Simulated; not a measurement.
# 1T-HgI₂ monolayer from above and from the side

1T-HgI₂ monolayer; a = 4.285 Å in the plane. This is the relaxed structure, by PBE with D3(BJ) dispersion.

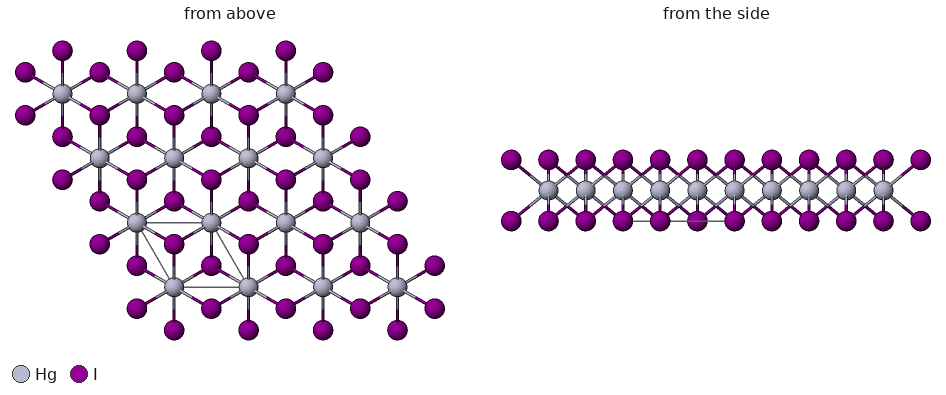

From bottom to top the planes hold I, Hg, I, and the layer measures 3.52 Å from the lowest to the highest nuclei. Around each Hg lie six I, at the corners of a regular octahedron, 3.04 Å away. Seen from above, the upper and lower neighbours of Hg show at different places, turned by about 60°, which tells the octahedron from a prism.

Cost of the run (cell relaxation, PBE-D3(BJ), HgI2, 3 atoms, k-mesh 12×12×1, cutoff 420 eV): 33 s of wall time on 2 threads of AMD EPYC 9R45 (Zen 5), shared host.
